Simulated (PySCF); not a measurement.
# C6H9FO: a tour of settings

Which settings matter for C6H9FO (`C=C1C[C@]1(F)OCC`)?

Computed with PySCF 2.14.0, with density-fitted response routines of our own, on a single molecule, in the gas phase or a continuum. Atoms count from 0, in the outputs and in this text.

## 1. The molecule as given

17 atoms, charge 0, multiplicity 1; geometry from: GFN2-xTB.

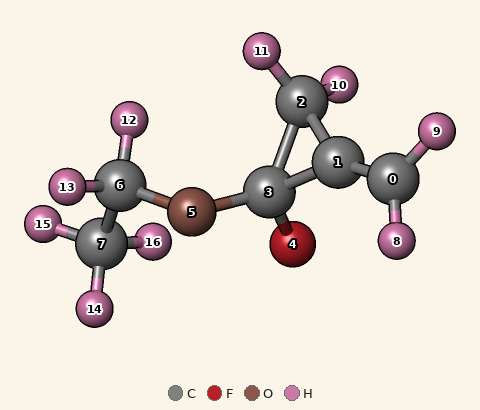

As it starts; carbon grey, fluorine red, oxygen brown, hydrogen pink, atoms numbered; sticks join atoms by distance.

## 2. NMR shieldings: PBE0/pcSseg-1

The job: settings as JSON, then the geometry in Å.

```
{"job": {"kind": "nmr", "xc": "PBE0", "basis": "pcSseg-1"}, "charge": 0, "multiplicity": 1}
C     -3.104968     0.642215     0.430355
C     -1.952246     0.093249     0.147739
C     -1.181807    -1.094062    -0.266414
C     -0.502934     0.238161    -0.005549
F     -0.068109     0.897300    -1.148447
O      0.300384     0.462582     1.064094
C      1.546026    -0.239943     1.083763
C      2.607143     0.398611     0.197165
H     -3.180435     1.681069     0.704782
H     -4.020291     0.073171     0.398715
H     -1.264384    -1.428656    -1.290968
H     -1.030298    -1.887330     0.452410
H      1.384028    -1.285850     0.791979
H      1.853441    -0.206074     2.131839
H      2.735617     1.442968     0.468711
H      3.551736    -0.122410     0.329055
H      2.320099     0.347029    -0.849677
```

Method: GIAO PBE0/pcSseg-1 NMR shielding, non-relativistic, gas phase.

Command:

```sh
> OMP_NUM_THREADS=1 python probes_run.py task.json out
```

This one command runs all jobs of the session in turn.

The log of the run:

```text
coarse grid: 14272 points
cycle   1  E = -408.3705855573  dE =  1.209e+00  |g| = 7.259e-01  |ddm| = 3.702e+00
cycle   2  E = -408.3083006816  dE =  6.228e-02  |g| = 9.726e-01  |ddm| = 1.143e+00
cycle   3  E = -408.4675575571  dE = -1.593e-01  |g| = 9.598e-02  |ddm| = 6.811e-01
cycle   4  E = -408.4692176019  dE = -1.660e-03  |g| = 4.302e-02  |ddm| = 1.066e-01
cycle   5  E = -408.4696236020  dE = -4.060e-04  |g| = 1.400e-02  |ddm| = 4.032e-02
cycle   6  E = -408.4696684071  dE = -4.481e-05  |g| = 3.453e-03  |ddm| = 1.178e-02
cycle   7  E = -408.4696710552  dE = -2.648e-06  |g| = 9.432e-04  |ddm| = 4.008e-03
final grid: 138408 points
cycle   8  E = -408.5359532529  dE = -4.001e-05  |g| = 1.217e-02  |ddm| = 4.490e-02
cycle   9  E = -408.5359275456  dE =  2.571e-05  |g| = 1.728e-02  |ddm| = 1.886e-02
cycle  10  E = -408.5359822050  dE = -5.466e-05  |g| = 1.455e-03  |ddm| = 1.123e-02
cycle  11  E = -408.5359826581  dE = -4.531e-07  |g| = 2.637e-04  |ddm| = 1.375e-03
cycle  12  E = -408.5359826673  dE = -9.244e-09  |g| = 1.533e-04  |ddm| = 3.117e-04
cycle  13  E = -408.5359826717  dE = -4.398e-09  |g| = 2.676e-05  |ddm| = 1.420e-04
cycle  14  E = -408.5359826719  dE = -1.336e-10  |g| = 1.330e-05  |ddm| = 2.881e-05
converged SCF energy = -408.5359826719

GIAO shielding tensors (ppm)
atom      isotropic    diamagn.    paramagn.     s11        s22        s33       span
  0 C       72.614     254.854    -182.240    -28.867     73.964    172.746    201.613
  1 C       44.202     267.746    -223.544    -49.049      0.210    181.445    230.493
  2 C      167.449     254.393     -86.944    139.730    159.117    203.500     63.769
  3 C       81.759     236.943    -155.183     46.176     63.326    135.776     89.600
  4 F      310.221     478.100    -167.879    182.665    325.981    422.016    239.352
  5 O      231.533     398.590    -167.057    160.146    249.853    284.600    124.454
  6 C      115.962     244.650    -128.687     83.452     97.153    167.283     83.831
  7 C      166.787     248.185     -81.398    149.350    166.598    184.412     35.062
  8 H       25.430      30.992      -5.561     22.945     23.758     29.588      6.643
  9 H       25.879      28.018      -2.139     23.594     24.226     29.817      6.224
 10 H       30.046      31.188      -1.142     25.953     26.699     37.486     11.534
 11 H       30.173      31.712      -1.539     25.778     27.772     36.970     11.192
 12 H       27.778      31.722      -3.944     23.032     28.768     31.534      8.502
 13 H       27.587      29.575      -1.988     22.693     27.139     32.929     10.236
 14 H       30.080      29.345       0.735     26.652     28.076     35.511      8.859
 15 H       30.828      27.941       2.887     26.855     27.613     38.016     11.161
 16 H       29.786      31.231      -1.445     25.286     30.380     33.692      8.406
```

Run time: 23 s. Hardware: 1 thread of Arm Neoverse V1, shared host; peak memory 0.81 GiB.

Shifts follow as δ = σ(reference) − σ, with reference shieldings (ppm) from runs at the same level and on the same kind of geometry: 1H TMS 31.72, 13C TMS 186.9, 19F CFCl3 170.9, 17O H2O 336.1. The references are single molecules in the gas phase, so shifts against H2O, NH3, PH3, H3PO4 or CFCl3 are not on the usual liquid scales and can be off by tens of ppm. Atoms listed in one row are averaged.

```
        atoms                                   environment  σ (ppm)  δ (ppm)  δ scaled to CDCl3
           C1               fully substituted alkene carbon     44.2    142.7              137.4
           C0                          terminal =CH2 carbon     72.6    114.3              109.7
           C3  three-membered-ring carbon bearing a halogen     81.8    105.2              100.7
           C6                           sp3 CH2 bonded to O    116.0     71.0               67.3
           C7                                 methyl carbon    166.8     20.1               17.7
           C2                    three-membered-ring carbon    167.4     19.5               17.1
           H8            hydrogen on a terminal =CH2 carbon    25.43     6.29               6.03
           H9            hydrogen on a terminal =CH2 carbon    25.88     5.84               5.61
          H13            hydrogen on an sp3 CH2 bonded to O    27.59     4.13               4.00
          H12            hydrogen on an sp3 CH2 bonded to O    27.78     3.94               3.82
          H10      hydrogen on a three-membered-ring carbon    30.05     1.67               1.68
          H11      hydrogen on a three-membered-ring carbon    30.17     1.54               1.56
H14, H15, H16                   hydrogen on a methyl carbon    30.23     1.49               1.51
           F4                     fluorine on an sp3 carbon    310.2   -139.3                  –
           O5                                  ether oxygen    231.5    104.5                  –
```

The scaled column applies a straight-line fit of computed shieldings to shifts measured in CDCl3; 19F shifts take a fit of their own (root-mean-square error 0.16 ppm for H, 1.9 ppm for C).

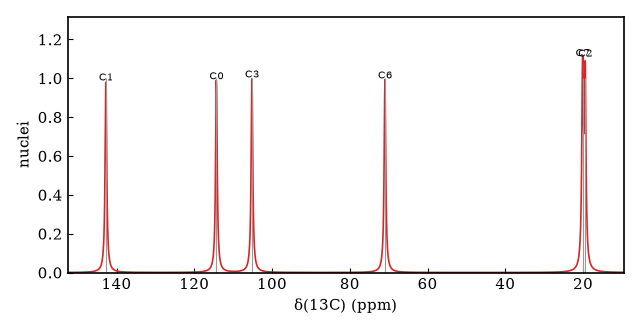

13C lines at the computed shifts, without couplings. Lines are broadened to a width of 0.49 ppm (Lorentzian).

Charges from the same density, by scheme (e):

```
atoms  Mulliken    IAO  Hirshfeld  ESP fit
   C0     -0.09  -0.30      -0.09    -0.53
   C1     -0.20  -0.01      -0.02     0.11
   C2     -0.19  -0.35      -0.11    -0.38
   C3      0.41   0.45       0.15     0.49
   F4     -0.32  -0.33      -0.12    -0.26
   O5     -0.48  -0.36      -0.13    -0.47
   C6      0.00  -0.05       0.01     0.36
   C7     -0.30  -0.44      -0.13    -0.31
```

IAO charges:

C0 -0.30; C1 -0.01; C2 -0.35; C3 0.45; F4 -0.33; O5 -0.36; C6 -0.05; C7 -0.44; H8 0.17; H9 0.16; H10 0.17; H11 0.16; H12 0.12; H13 0.15; H14 0.15; H15 0.14; H16 0.15

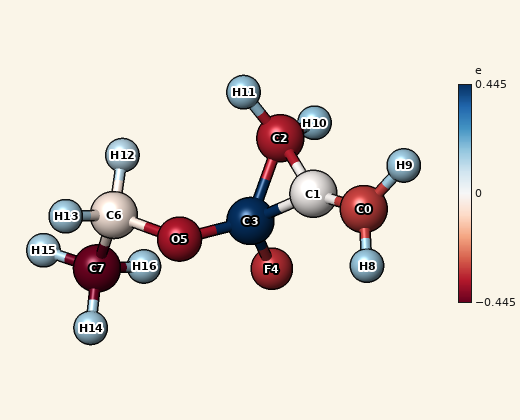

IAO charges, as colours on the atoms.

Mayer bond orders: C0–C1 2.06, C1–C2 0.88, C2–C3 0.96, C3–F4 0.90, C3–O5 1.04, O5–C6 0.88, C6–C7 1.07, C3–C1 0.88.

Ring of atoms C1, C2, C3: NICS(0) -22.6, NICS(1) -6.6, NICS(1)zz -12.8 ppm (means of both faces). The ring holds saturated atoms, so no π current runs round it: these values come from its σ bonds, any local π bonds and neighbouring rings, and say nothing of aromaticity.

In rings of three or four atoms NICS is ruled by the nearby σ bonds, so it says little on aromaticity.

## 3. TDDFT and polarisability: PBE0/def2-SVPD

Same as in step 2 but for these lines:

```diff
@@ -1,2 +1,2 @@
-{"job": {"kind": "nmr", "xc": "PBE0", "basis": "pcSseg-1"}, "charge": 0, "multiplicity": 1}
+{"job": {"kind": "uv", "xc": "PBE0", "basis": "def2-SVPD", "nstates": 6, "ntriplets": 2}, "charge": 0, "multiplicity": 1}
 C     -3.104968     0.642215     0.430355
```

With the program's defaults for keys left out, this is: TDDFT PBE0/def2-SVPD, vertical, gas phase, core orbitals frozen in the response.

The log of the run:

```text
coarse grid: 14272 points
cycle   1  E = -408.1449679262  dE =  1.136e+00  |g| = 6.858e-01  |ddm| = 7.160e+00
cycle   2  E = -408.0834931762  dE =  6.147e-02  |g| = 9.243e-01  |ddm| = 2.295e+00
cycle   3  E = -408.2366687657  dE = -1.532e-01  |g| = 9.294e-02  |ddm| = 1.237e+00
cycle   4  E = -408.2382499096  dE = -1.581e-03  |g| = 4.045e-02  |ddm| = 2.111e-01
cycle   5  E = -408.2386173249  dE = -3.674e-04  |g| = 1.301e-02  |ddm| = 8.013e-02
cycle   6  E = -408.2386564953  dE = -3.917e-05  |g| = 3.445e-03  |ddm| = 2.429e-02
cycle   7  E = -408.2386592464  dE = -2.751e-06  |g| = 9.207e-04  |ddm| = 7.258e-03
final grid: 138408 points
cycle   8  E = -408.3042567917  dE = -4.141e-05  |g| = 1.147e-02  |ddm| = 1.460e-01
cycle   9  E = -408.3042327061  dE =  2.409e-05  |g| = 1.629e-02  |ddm| = 3.671e-02
cycle  10  E = -408.3042838728  dE = -5.117e-05  |g| = 1.393e-03  |ddm| = 2.025e-02
cycle  11  E = -408.3042843115  dE = -4.387e-07  |g| = 2.456e-04  |ddm| = 2.254e-03
cycle  12  E = -408.3042843201  dE = -8.588e-09  |g| = 1.439e-04  |ddm| = 4.945e-04
cycle  13  E = -408.3042843241  dE = -3.949e-09  |g| = 2.469e-05  |ddm| = 2.202e-04
cycle  14  E = -408.3042843242  dE = -1.199e-10  |g| = 1.109e-05  |ddm| = 6.126e-05
converged SCF energy = -408.3042843242

Static polarisability (au): isotropic 77.951, principal 62.873 69.587 101.395

Singlet excitations
state   eV       nm        f      main configurations
  1   5.8874    210.6   0.00226   H-1->L 0.60, H->L 0.37
  2   6.6365    186.8   0.04528   H-2->L 0.66, H-3->L 0.15, H->L 0.14
  3   7.1420    173.6   0.23910   H-3->L 0.43, H->L 0.29, H-1->L 0.22
  4   7.3747    168.1   0.19944   H-3->L 0.35, H-2->L 0.30, H->L 0.16
  5   7.5540    164.1   0.04718   H->L+1 0.87
  6   7.7138    160.7   0.01471   H-1->L+1 0.87

Triplet excitations (Tamm-Dancoff, eV): 4.2325 5.4726
```

Wall time 41 s (1 thread of Arm Neoverse V1, shared host); peak memory 0.95 GiB.

The orbitals next to the gap, with their largest atomic shares:

```
orbital     eV                      atoms
 HOMO−3  -9.17  C2 19 %, O5 17 %, C1 13 %
 HOMO−2  -8.53    O5 40 %, C1 9 %, C2 8 %
 HOMO−1  -8.06  C1 23 %, C0 16 %, C3 16 %
   HOMO  -7.88  C1 25 %, C0 24 %, O5 12 %
   LUMO  -0.46   C0 31 %, C1 28 %, C2 8 %
 LUMO+1   0.73  C2 14 %, C6 13 %, C7 10 %
 LUMO+2   1.25  C0 25 %, H9 12 %, C7 10 %
```

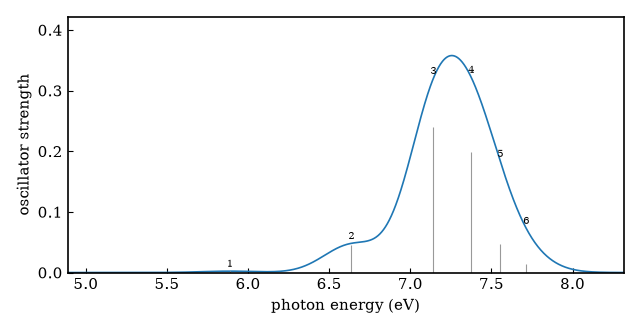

Absorption spectrum from the 6 singlet states computed; above the last one it falls off for lack of states. Lines are broadened to a width of 0.40 eV (Gaussian).

Further results of this job:

```
           property  computed
  dipole moment (D)      1.94
polarisability (Å³)     11.55
 HOMO–LUMO gap (eV)      7.42
      −ε(HOMO) (eV)      7.88
```

## 4. TDDFT and polarisability: PBE0/pcseg-1 in acetonitrile

Same as in step 3 but for these lines:

```diff
@@ -1,2 +1,2 @@
-{"job": {"kind": "uv", "xc": "PBE0", "basis": "def2-SVPD", "nstates": 6, "ntriplets": 2}, "charge": 0, "multiplicity": 1}
+{"job": {"kind": "uv", "xc": "PBE0", "basis": "pcseg-1", "solvent": "acetonitrile", "nstates": 1, "ntriplets": 2, "tda": false}, "charge": 0, "multiplicity": 1}
 C     -3.104968     0.642215     0.430355
```

With the program's defaults for keys left out, this is: TDDFT PBE0/pcseg-1, vertical, IEF-PCM acetonitrile (non-equilibrium linear response), core orbitals frozen in the response.

The log of the run:

```text
coarse grid: 14272 points
cycle   1  E = -408.3533944569  dE =  1.196e+00  |g| = 6.438e-01  |ddm| = 4.169e+00
cycle   2  E = -408.3044394142  dE =  4.896e-02  |g| = 8.446e-01  |ddm| = 1.116e+00
cycle   3  E = -408.4337407226  dE = -1.293e-01  |g| = 7.910e-02  |ddm| = 6.663e-01
cycle   4  E = -408.4348947776  dE = -1.154e-03  |g| = 3.549e-02  |ddm| = 9.374e-02
cycle   5  E = -408.4351874694  dE = -2.927e-04  |g| = 9.537e-03  |ddm| = 3.609e-02
cycle   6  E = -408.4352080115  dE = -2.054e-05  |g| = 2.757e-03  |ddm| = 9.585e-03
cycle   7  E = -408.4352097532  dE = -1.742e-06  |g| = 6.260e-04  |ddm| = 2.908e-03
final grid: 138408 points
cycle   8  E = -408.5013882600  dE = -3.484e-05  |g| = 1.119e-02  |ddm| = 4.245e-02
cycle   9  E = -408.5013678184  dE =  2.044e-05  |g| = 1.552e-02  |ddm| = 1.970e-02
cycle  10  E = -408.5014147606  dE = -4.694e-05  |g| = 1.289e-03  |ddm| = 1.135e-02
cycle  11  E = -408.5014151266  dE = -3.660e-07  |g| = 2.112e-04  |ddm| = 1.228e-03
cycle  12  E = -408.5014151331  dE = -6.444e-09  |g| = 1.220e-04  |ddm| = 2.854e-04
cycle  13  E = -408.5014151360  dE = -2.926e-09  |g| = 1.806e-05  |ddm| = 1.202e-04
cycle  14  E = -408.5014151361  dE = -6.548e-11  |g| = 8.824e-06  |ddm| = 2.364e-05
converged SCF energy = -408.5014151361

Static polarisability (au): isotropic 87.687, principal 65.652 80.340 117.068

Singlet excitations
state   eV       nm        f      main configurations
  1   5.9648    207.9   0.00244   H-1->L 0.58, H->L 0.40

Triplet excitations (Tamm-Dancoff, eV): 4.3221 5.5591
```

Run time: 19 s. Hardware: 1 thread of Arm Neoverse V1, shared host; peak memory 0.8 GiB.

In short: HOMO -7.90 eV, LUMO -0.39 eV; lowest singlet 5.96 eV.

## 5. Nuclear shieldings: HF/def2-SVPD

Same as in step 4 but for these lines:

```diff
@@ -1,2 +1,2 @@
-{"job": {"kind": "uv", "xc": "PBE0", "basis": "pcseg-1", "solvent": "acetonitrile", "nstates": 1, "ntriplets": 2, "tda": false}, "charge": 0, "multiplicity": 1}
+{"job": {"kind": "nmr", "xc": "HF", "basis": "def2-SVPD", "pop": false, "scf": {"guess": "atom"}}, "charge": 0, "multiplicity": 1}
 C     -3.104968     0.642215     0.430355
```

With the program's defaults for keys left out, this is: GIAO HF/def2-SVPD NMR shielding, non-relativistic, gas phase.

The log of the run:

```text
final grid: 138408 points
cycle   1  E = -406.2143442607  dE =  3.721e+00  |g| = 7.474e-01  |ddm| = 7.096e+00
cycle   2  E = -406.3458513307  dE = -1.315e-01  |g| = 3.290e-01  |ddm| = 2.599e+00
cycle   3  E = -406.3675325807  dE = -2.168e-02  |g| = 9.056e-02  |ddm| = 7.155e-01
cycle   4  E = -406.3699824672  dE = -2.450e-03  |g| = 2.006e-02  |ddm| = 3.113e-01
cycle   5  E = -406.3701074634  dE = -1.250e-04  |g| = 5.272e-03  |ddm| = 7.117e-02
cycle   6  E = -406.3701197573  dE = -1.229e-05  |g| = 1.773e-03  |ddm| = 2.822e-02
cycle   7  E = -406.3701211171  dE = -1.360e-06  |g| = 4.877e-04  |ddm| = 8.199e-03
cycle   8  E = -406.3701212687  dE = -1.516e-07  |g| = 1.758e-04  |ddm| = 2.315e-03
cycle   9  E = -406.3701212852  dE = -1.649e-08  |g| = 5.529e-05  |ddm| = 8.828e-04
cycle  10  E = -406.3701212870  dE = -1.795e-09  |g| = 2.267e-05  |ddm| = 2.283e-04
cycle  11  E = -406.3701212873  dE = -3.201e-10  |g| = 7.092e-06  |ddm| = 1.027e-04
converged SCF energy = -406.3701212873

GIAO shielding tensors (ppm)
atom      isotropic    diamagn.    paramagn.     s11        s22        s33       span
  0 C       95.067     312.627    -217.560     -8.691    103.296    190.595    199.286
  1 C       68.221     261.105    -192.884    -32.238     33.894    203.008    235.246
  2 C      186.748     258.072     -71.323    160.458    181.261    218.526     58.068
  3 C      111.545     230.194    -118.649     76.440     93.313    164.882     88.442
  4 F      371.177     478.864    -107.687    262.127    385.647    465.757    203.630
  5 O      286.582     393.894    -107.312    222.974    304.321    332.451    109.477
  6 C      138.502     250.736    -112.235    110.262    121.856    183.387     73.125
  7 C      182.693     248.089     -65.396    168.152    184.279    195.649     27.497
  8 H       26.340      31.008      -4.668     23.857     24.302     30.860      7.002
  9 H       26.768      22.249       4.519     24.501     24.690     31.113      6.612
 10 H       30.731      34.418      -3.686     26.577     26.916     38.701     12.124
 11 H       30.927      33.778      -2.851     26.203     28.280     38.298     12.095
 12 H       28.569      35.047      -6.478     23.549     29.540     32.617      9.067
 13 H       28.473      33.115      -4.642     23.443     27.751     34.224     10.781
 14 H       30.710      29.081       1.629     26.989     28.629     36.513      9.524
 15 H       31.393      24.070       7.323     27.276     27.979     38.926     11.650
 16 H       30.337      33.326      -2.988     25.529     31.020     34.463      8.934
```

It took 15 s on 1 thread of Arm Neoverse V1, shared host; peak memory 0.93 GiB.

Key values: δ C1 131.0, C0 104.2, C3 87.7, C6 60.7, H8 6.03, H9 5.60 ppm.

(Part 1 of 2 ends here.)
